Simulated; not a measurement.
# The potential across 1T-ZnBr₂ under Ga₂Se₂

1T-ZnBr₂ under Ga₂Se₂ between vacuum on both sides (PBE-D3(BJ), 18 × 18 k-points in the plane). The curve is the electrostatic potential energy of an electron, averaged over planes parallel to the surface; zero is the valence edge.

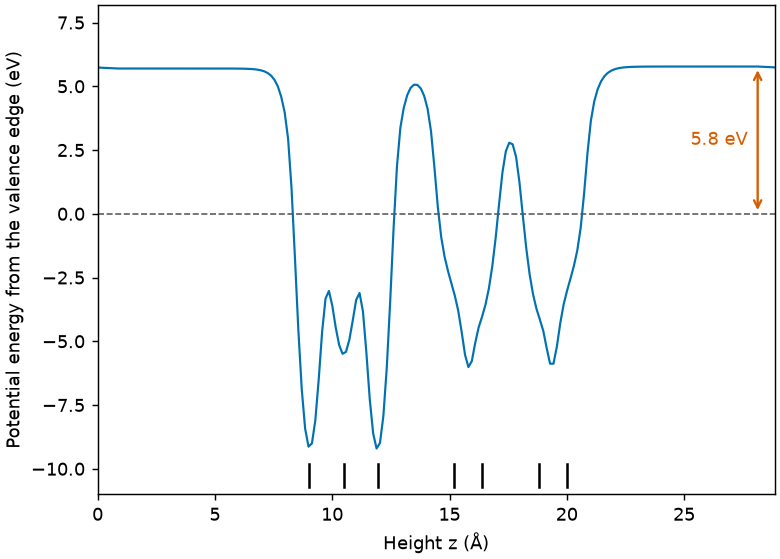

Away from the layers the potential is flat, and its height above the valence edge is the ionisation energy: 5.8 eV on the upper face and 5.7 eV on the lower one. The ticks at the foot mark the seven atomic layers, 11.0 Å from the first to the last. Near the atoms the curve depends on how their cores are smoothed; only its flat parts count here. PBE puts the valence edge too high as a rule, so measured ionisation energies tend to be larger. Both sheets share one cell in the plane, so at least one of them is strained.

Unless a measurement is named, the values are calculated.

The run (SCF, bands and DOS, PBE-D3(BJ), ZnGa2Se2Br2, 7 atoms, k-mesh 18×18×1, cutoff 420 eV) took 70 s on 4 threads of Intel Xeon at 2.50GHz (Skylake/Cascade Lake), shared host.
